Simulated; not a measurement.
**Run report: SiN, single-point calculation**

The run: single-point calculation of SiN (P4/nmm, 4 atoms in the cell). Method and program: DFT PBE, scalar-relativistic, plane waves, PAW, spin-polarised.

The structure was made by swapping elements on the sites of another compound; it need not be a known phase. It belongs to a series of runs on one base structure; here: litharge type (P4/nmm, No. 129). Figures and captions count atoms from 1; the log counts them from 0 in places.

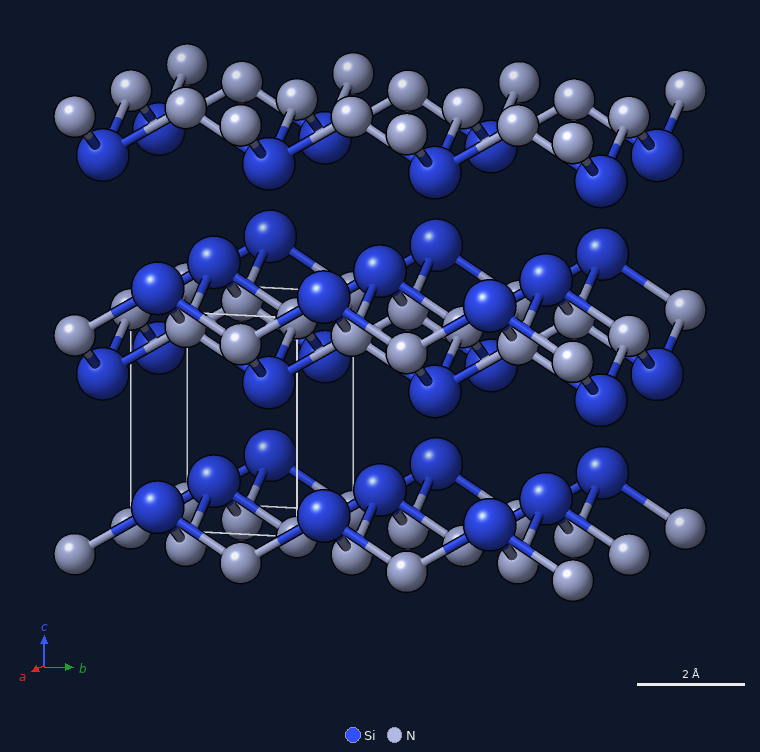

*The input geometry (ball-and-stick view of the cell of the calculation, repeated 2 × 3 × 2, seen slightly off an axis).*

## Input
```yaml
crystal:
  lattice:
    - [3.3075065491, 0.0, 0.0]
    - [0.0, 3.3075065491, 0.0]
    - [0.0, 0.0, 4.179322134]
  atoms:
    - { symbol: Si, position: [0.0, 0.5, 0.2351] }
    - { symbol: Si, position: [0.5, 0.0, 0.7649] }
    - { symbol: "N", position: [0.0, 0.0, 0.0], spin: 1.0 }
    - { symbol: "N", position: [0.5, 0.5, 0.0], spin: 1.0 }
basis:
  ecutwfc: 420
kpoints:
  mp_grid: { grid: [6, 6, 4] }
hamiltonian:
  xc: pbe
scf:
  occupations: { method: gaussian, width: 0.1 }
  lower_state_search: "off"
output:
  forces: true
  stress: true
  eigenvalues: true
  populations: true
magnetization:
  spin_polarized: true
```

Launched with:
```bash
dft run input.yaml --threads 1 --pin off --max-ram 2560MiB --backend cpu --events-out ev --progress --plain --runs-dir out
```

## What the program printed
```
Engine: dft, x86_64-unknown-linux-gnu
Pseudopotentials: kind: paw
Pseudopotential: Si, paw, valence charge 4, recommended cutoff 420 eV (normal), Si.paw
Pseudopotential: N, paw, valence charge 5, recommended cutoff 420 eV (normal), N.paw
Functional definition: PBE
  parameter kappa = 0.804
  parameter beta = 0.06672455060314922
  exchange = pbe_x(kappa = kappa, mu = beta*pi^2/3)
  correlation = pbe_c(beta = beta)
Crystal: 4 atoms, lattice volume = 45.720 Å³
Basis set: ecut = 420 eV, 877 PW (Γ), exchange–correlation on 48×48×60 points (8 copies of the dense FFT grid, shifted against one another)
Bands: 14, of which v1, the nominal top of the filled ones, is band 9 counted from 1 (8 counted from 0)
Symmetry: 16 space group operations
Space group: P4/nmm (ITA 129), of the structure as read, at distance tolerance 3.6e-5 Å
Magnetic group: BNS 129.411 (UNI 1071), of the structure as read, at distance tolerance 3.6e-5 Å
k-points: 30 of 144
Non-local potential: Si, projectors of the file, l = 0: 2, l = 1: 2, l = 2: 2
Non-local potential: N, projectors of the file, l = 0: 2, l = 1: 2, l = 2: 1
PAW form: soft (Blöchl's): semilocal exchange-correlation on the pseudo side does not see the compensation charge
PAW one-centre angular grid: Si, 110 points (default); XC on 64 Gauss nodes
PAW one-centre angular grid: N, 110 points (default); XC on 64 Gauss nodes
Initial density: superposition of atomic densities (chi_scale 0.1, normalization cell, long waves kept (reshape's long-wave potential 0.07 eV rms))
Starting moments: Σ|m| = 2 μB on 2 of 4 sites
Initial wavefunctions: pseudopotential atomic-orbital guess
Functional: x = pbe(κ = 0.804, μ = 0.2195149727645171), c = pbe(β = 0.06672455060314922)
SCF iter   1: F=—  HF=-2039.042055 eV  |F-HF|=—  |Δ(HF+E_count)|=         —  Δρ=8.33e-2 (↑3.54e-2 ↓8.33e-2)  dr2=7.03e0  dr2_m=4.63e-1  M=0.560 μB ∫|m|=0.715 μB  β_m=0.30  ethr=3.10e-3  ⟨swp⟩=5.7  Hψ=4889  notcnv=0
preconditioner: auto → none  [metal: Δε(μ)=0.036 eV  Ē_g=12.680 eV  σ=0.100 eV  W_gap=0.20  n_scr=6 (ndim 8)  ℏωp=23.3 eV  f_vac=0.000  D(μ)=2.06/eV (n_scr^D=18)  sad-step TF]
SCF iter   2: F=—  HF=-2038.028060 eV  |F-HF|=—  |Δ(HF+E_count)|=    1.01e0  Δρ=4.19e-2 (↑2.08e-2 ↓4.19e-2)  dr2=1.45e0  dr2_m=1.83e-1  M=0.684 μB ∫|m|=0.762 μB  β_m=0.30  ethr=3.10e-3  ⟨swp⟩=2.7  Hψ=2098  notcnv=0  defer=40
SCF iter   3: F=—  HF=-2037.860150 eV  |F-HF|=—  |Δ(HF+E_count)|=   1.68e-1  Δρ=2.28e-2 (↑2.28e-2 ↓1.76e-2)  dr2=1.17e-1  dr2_m=1.15e-1  M=0.649 μB ∫|m|=0.704 μB  β_m=0.30  ethr=3.10e-3  ⟨swp⟩=2.5  Hψ=1604  notcnv=0  defer=39
SCF iter   4: F=—  HF=-2037.911551 eV  |F-HF|=—  |Δ(HF+E_count)|=   5.14e-2  Δρ=1.89e-2 (↑1.07e-2 ↓1.89e-2)  dr2=7.97e-2  dr2_m=8.77e-2  M=0.524 μB ∫|m|=0.591 μB  β_m=0.30  ethr=6.48e-4  ⟨swp⟩=2.6  Hψ=1677  notcnv=0  defer=37
SCF iter   5: F=—  HF=-2037.926900 eV  |F-HF|=—  |Δ(HF+E_count)|=   1.53e-2  Δρ=1.35e-2 (↑1.35e-2 ↓1.32e-2)  dr2=2.52e-4  dr2_m=7.47e-2  M=0.428 μB ∫|m|=0.492 μB  β_m=0.30  ethr=4.43e-4  ⟨swp⟩=1.9  Hψ=1132  notcnv=0  defer=37
SCF iter   6: F=—  HF=-2037.948659 eV  |F-HF|=—  |Δ(HF+E_count)|=   2.18e-2  Δρ=1.20e-2 (↑1.20e-2 ↓1.12e-2)  dr2=9.99e-4  dr2_m=5.58e-2  M=0.363 μB ∫|m|=0.423 μB  β_m=0.30  ethr=1.40e-6  ⟨swp⟩=2.1  Hψ=1460  notcnv=0  defer=37
SCF iter   7: F=—  HF=-2037.964191 eV  |F-HF|=—  |Δ(HF+E_count)|=   1.55e-2  Δρ=9.84e-3 (↑7.98e-3 ↓9.84e-3)  dr2=3.61e-3  dr2_m=3.31e-2  M=0.340 μB ∫|m|=0.390 μB  β_m=0.30  ethr=1.40e-6  ⟨swp⟩=2.6  Hψ=1515  notcnv=0  defer=37
SCF iter   8: F=—  HF=-2037.973524 eV  |F-HF|=—  |Δ(HF+E_count)|=   9.33e-3  Δρ=8.75e-3 (↑8.75e-3 ↓8.03e-3)  dr2=7.17e-4  dr2_m=2.94e-2  M=0.273 μB ∫|m|=0.322 μB  β_m=0.30  ethr=1.40e-6  ⟨swp⟩=2.5  Hψ=1505  notcnv=0  defer=37
SCF iter   9: F=—  HF=-2037.981571 eV  |F-HF|=—  |Δ(HF+E_count)|=   8.05e-3  Δρ=7.86e-3 (↑7.86e-3 ↓7.26e-3)  dr2=4.17e-4  dr2_m=2.39e-2  M=0.221 μB ∫|m|=0.267 μB  β_m=0.30  ethr=1.40e-6  ⟨swp⟩=2.0  Hψ=1364  notcnv=0  defer=37
SCF iter  10: F=—  HF=-2037.988492 eV  |F-HF|=—  |Δ(HF+E_count)|=   6.92e-3  Δρ=7.55e-3 (↑7.55e-3 ↓6.20e-3)  dr2=2.17e-3  dr2_m=1.95e-2  M=0.174 μB ∫|m|=0.218 μB  β_m=0.30  ethr=1.40e-6  ⟨swp⟩=2.0  Hψ=1356  notcnv=0  defer=37
Mixer restart at iter 10: flushing history
spin-set hold released at iteration 10 (site moments contracting): the magnetisation degrees of freedom join the quasi-Newton model from the next iteration; the mixer history was flushed
SCF iter  11: F=—  HF=-2037.993616 eV  |F-HF|=—  |Δ(HF+E_count)|=   5.12e-3  Δρ=6.44e-3 (↑5.63e-3 ↓6.44e-3)  dr2=8.46e-4  dr2_m=1.52e-2  M=0.137 μB ∫|m|=0.178 μB  β_m=0.65  ethr=1.40e-6  ⟨swp⟩=2.8  Hψ=1504  notcnv=0  defer=37
SCF iter  12: F=—  HF=-2038.002281 eV  |F-HF|=—  |Δ(HF+E_count)|=   8.67e-3  Δρ=4.46e-3 (↑4.46e-3 ↓2.40e-3)  dr2=3.64e-3  dr2_m=4.81e-3  M=0.099 μB ∫|m|=0.124 μB  β_m=0.82  ethr=1.40e-6  ⟨swp⟩=2.8  Hψ=1711  notcnv=0  defer=33
SCF iter  13: F=—  HF=-2038.006233 eV  |F-HF|=—  |Δ(HF+E_count)|=   3.95e-3  Δρ=6.26e-4 (↑4.41e-4 ↓6.26e-4)  dr2=1.92e-4  dr2_m=1.02e-4  M=0.014 μB ∫|m|=0.020 μB  β_m=0.77  ethr=1.40e-6  ⟨swp⟩=2.9  Hψ=1826  notcnv=0  defer=33
SCF iter  14: F=—  HF=-2038.006284 eV  |F-HF|=—  |Δ(HF+E_count)|=   5.12e-5  Δρ=3.40e-4 (↑3.40e-4 ↓2.87e-4)  dr2=1.11e-5  dr2_m=3.89e-5  M=0.013 μB ∫|m|=0.016 μB  β_m=0.88  ethr=1.07e-6  ⟨swp⟩=2.3  Hψ=1344  notcnv=0  defer=33
SCF iter  15: F=—  HF=-2038.006360 eV  |F-HF|=—  |Δ(HF+E_count)|=   7.65e-5  Δρ=1.60e-4 (↑1.12e-4 ↓1.60e-4)  dr2=3.06e-6  dr2_m=7.48e-6  M=0.008 μB ∫|m|=0.008 μB  β_m=0.94  ethr=6.18e-8  ⟨swp⟩=2.6  Hψ=1446  notcnv=0  defer=33
SCF iter  16: F=—  HF=-2038.006374 eV  |F-HF|=—  |Δ(HF+E_count)|=   1.41e-5  Δρ=4.14e-5 (↑3.39e-5 ↓4.14e-5)  dr2=5.20e-7  dr2_m=5.44e-7  M=0.002 μB ∫|m|=0.002 μB  β_m=0.97  ethr=1.70e-8  ⟨swp⟩=2.1  Hψ=1357  notcnv=0  defer=33
iter 17 did not close the SCF: its close was put off for a magnetic moment that had not settled (scf_convergence_deferred on its scf_iter line)
SCF iter  17: F=-2038.006376 eV  HF=-2038.006376 eV  |F-HF|=1.03e-8  |Δ(HF+E_count)|=   1.60e-6  Δρ=9.43e-6 (↑5.29e-6 ↓9.43e-6)  dr2=1.24e-8  dr2_m=2.20e-8  M=0.000 μB ∫|m|=0.000 μB  β_m=0.95  ethr=5.56e-10  ⟨swp⟩=6.1  Hψ=4534  notcnv=0
iter 18 did not close the SCF: its close was put off for a magnetic moment that had not settled (scf_convergence_deferred on its scf_iter line)
SCF iter  18: F=-2038.006376 eV  HF=-2038.006376 eV  |F-HF|=4.28e-10  |Δ(HF+E_count)|=   3.09e-8  Δρ=2.50e-6 (↑2.50e-6 ↓1.73e-6)  dr2=6.75e-10  dr2_m=1.81e-9  M=-0.000 μB ∫|m|=0.000 μB  β_m=0.94  ethr=6.87e-11  ⟨swp⟩=2.0  Hψ=2690  notcnv=0
SCF iter  19: F=-2038.006376 eV  HF=-2038.006376 eV  |F-HF|=7.41e-11  |Δ(HF+E_count)|=   1.53e-9  Δρ=2.13e-7 (↑2.04e-7 ↓2.13e-7)  dr2=9.75e-11  dr2_m=5.21e-12  M=-0.000 μB ∫|m|=0.000 μB  ethr=3.75e-12  ⟨swp⟩=1.0  Hψ=2416  notcnv=0
WARN: the starting moments were not kept: the SCF closed with an absolute magnetisation of 8.8e-6 μB, where they sum to 2 μB in size (2 sites). That is at most 0.1 of that sum. Measured as dr2_m measures the in/out step, that magnetisation stands 1.6e-11 eV from none, at or under the dr2_threshold of 1.0e-7 eV: it is no larger than a step whose dr2_m would equal this threshold. The system may hold no moment; this SCF shows only that its start led to no more than that. To try another start: raise the starting moments (crystal.atoms[].spin, magnetization.per_species, magnetization.initial_magnetization, or on a non-collinear deck that types none of these the spinor_matrix: blocks that start its atoms; where the total moment is fixed, keep their sum and leave initial_magnetization as it is; typed ones take the place of any that the run laid by itself, positive ones on a crystal's lanthanoids without a Hubbard term where scf.initial_density.shell_occupations: [] is typed) or, if the notice of its spin-set hold's release reads "site moments contracting" or "site moments show no strong build", lengthen the hold (scf.mixing.spin_hold: { on: { confirm: 4 } }). Each may lead to a state that holds a moment. A second SCF, from the converged charge density, with the starting moments and any scf.initial_density.shell_occupations laid on it anew, would have followed, and was not run: the deck does not ask for one (magnetization.retry_lost_moments is false, the default). To let it run, set magnetization.retry_lost_moments: true and run the deck again, where that key's refused combinations let it; where memory then withholds it, that run's warning says so.
SCF 1 converged in 19 iterations: F = -2038.006376 eV  dr2 = 9.75e-11
  greatest PAW one-centre occupation: 0.817 electrons in one spin orbital (limit 2), on the N atom at site 3 (counted from 0), in its partial waves of l = 0
```

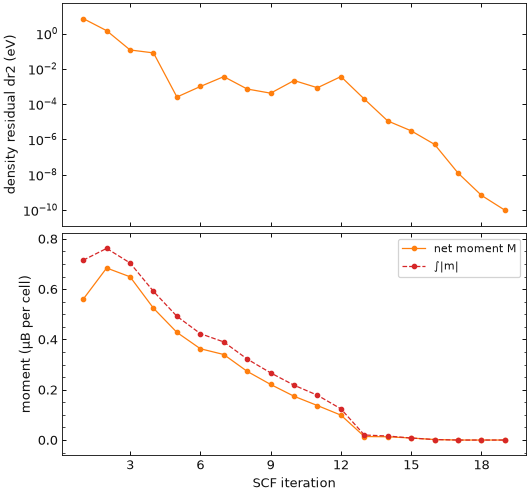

*Convergence of the self-consistent field: density residual dr2 and magnetic moment against the SCF iteration.*

The residual falls unevenly and jumps up by a factor of two or more 4 times on the way down. The net moment goes from 0.6 to 0.0 μB per cell, and ∫|m| falls to zero.

```
SCF converged after 19 iterations
Magnetization: -0.0000 μB (9.0000 up, 9.0000 down)
Absolute magnetization: 0.0000 μB (∫|ρ↑−ρ↓|, with the PAW one-centre terms)
Spin contamination: 0.0000 ħ² per cell (⟨S²⟩ above its minimum at these occupations)
Per-site moments (μB) at R_I (Å): [(-3.2750684759912646e-7, 0.7934940495745784), (-3.2750684759226195e-7, 0.7934940495745783), (-1.8939114048126195e-6, 0.7934940495745783), (-1.8939114048219697e-6, 0.7934940495745783)]
Free energy (F): -2038.006376 eV
Harris-Foulkes:  -2038.006376 eV  (|F-HF|=7.41e-11)
Internal energy: -2037.997292 eV  (E = F + TS)
E sigma→0 (E₀):  -2038.001834 eV
Entropy (-TS):   -0.009084 eV (-2.271 meV/atom)
Fermi energy:    8.684197 eV
--- Per-component energies (eV) ---
  E_band       = 30.662196
  E_kinetic    = 348.274858
  E_local      = -591.926900  (includes V_loc(G=0)·N_el)
  E_nonlocal   = 140.954116
  E_hartree    = 211.801551
  E_xc         = -231.629017
  E_vxc        = -247.948444  (∫ρ·V_xc dr)
  E_paw        = -1279.073526  (= ΣΔE_a)
  E_vpaw       = -42.294495  (= ΣTr[D̂ρ^β])
  E_aug_tail   = 0.000207  (compensation charges beyond the density's cutoff)
  E_ewald      = -636.398582
  E_smearing   = -0.009084  (= −TS)
  E_closure    = -0.000000  (closes the sum)
  Σ components = -2038.006376   (vs F -2038.006376, Δ=0.00e0)
--- Forces (eV/Å), atoms counted from 1 ---
  atom   1  Si     0.00000000     0.00000000    -2.00213162
  atom   2  Si    -0.00000000     0.00000000     2.00213162
  atom   3  N      0.00000000     0.00000000    -0.00000000
  atom   4  N     -0.00000000     0.00000000     0.00000000
  max |Σ_I F_I| component: 0.00e0 eV/Å
--- Stress (GPa, compression-positive) ---
        7.733524      -0.000000      -0.000000
       -0.000000       7.733524      -0.000000
       -0.000000      -0.000000     -11.094303
  P = ⅓ Tr σ = 1.4576 GPa (14.576 kbar)
--- Band table (eV; the first three rows and the last of 60) ---
  k-point 0 ↑: bands = ["-10.0820", "-3.5347", "0.7524", "1.7976", "1.7976", "3.0412", "6.7204", "8.1313", "8.1313", "10.4806", "14.1893", "14.8488", "14.8488", "15.8995"]
  k-point 1 ↑: bands = ["-9.9986", "-3.5125", "-0.6953", "1.8520", "1.8520", "5.4056", "6.5214", "8.0989", "8.0989", "10.7789", "12.6379", "13.2384", "13.2384", "17.1991"]
  k-point 2 ↑: bands = ["-9.9106", "-3.4899", "-1.5073", "1.9083", "1.9083", "6.3346", "8.0599", "8.0599", "8.1273", "10.1425", "11.3503", "12.5124", "12.5124", "16.4540"]
  k-point 29 ↓: bands = ["-6.4757", "-6.4757", "-1.2588", "-1.2588", "3.1816", "3.1816", "6.4357", "6.4357", "9.7286", "9.7286", "13.5104", "13.5104", "17.0971", "17.0971"]
--- Löwdin populations: 4 sites ---
  site symbol       q [e]    m [muB]
     0     Si      3.1912    -0.0000
     1     Si      3.1912    -0.0000
     2      N      5.6986    -0.0000
     3      N      5.6986    -0.0000
  spilling = 0.012238 (of n_electrons = 18.000000)
```

## File populations.tsv
```
# site	symbol	l	j	q_up	q_dn
# orbitals = lowdin
# n_electrons = 18.000000
# spilling = 0.012238
0	Si	0_3S	-	0.577683	0.577684
0	Si	1_3P	-	1.017935	1.017936
1	Si	0_3S	-	0.577683	0.577684
1	Si	1_3P	-	1.017935	1.017936
2	N	0_2S	-	0.772867	0.772867
2	N	1_2P	-	2.076441	2.076443
3	N	0_2S	-	0.772867	0.772867
3	N	1_2P	-	2.076441	2.076443
```

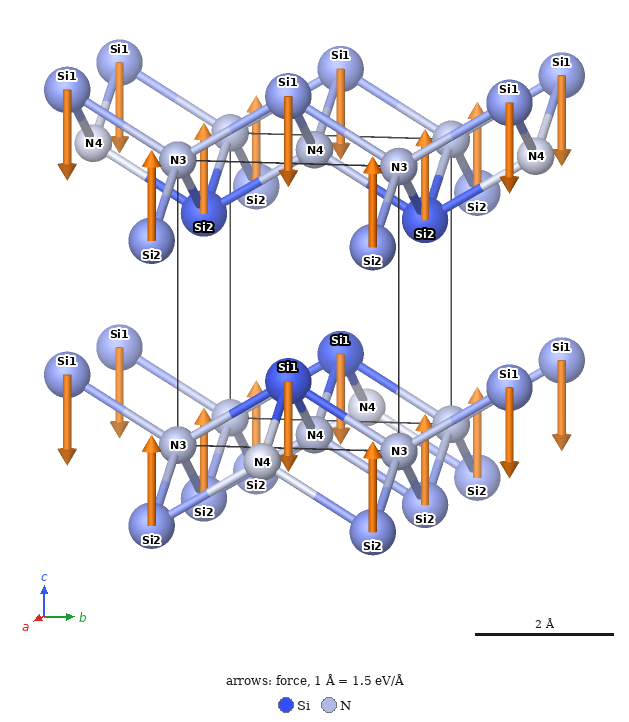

*Forces on the atoms as orange arrows (ball-and-stick view of the cell of the calculation, seen slightly off an axis; neighbours outside the cell are drawn fainter; atoms are numbered from 1 in the order of the input).*

The largest act on Si1, Si2 (2.00 eV/Å). The geometry is not a stationary point of this energy.

## Key numbers

```csv
quantity,value
outcome,converged
space group (tolerance 0.01 Å),P4/nmm (129)
electrons treated,18
free energy,−2038.0064 eV
Fermi energy,8.684 eV
gap on the k-point mesh,none (metallic)
net moment of the cell,0.00 μB
integrated absolute moment,0.00 μB
pressure,1.46 GPa
largest force (length of the vector),2.002 eV/Å
hardware,"1 thread of Intel Xeon (Granite Rapids), 192 GiB of memory available, shared host"
wall time,3 s
peak memory,0.34 GiB
```

## Notes

The program warns: some starting moments were not kept.
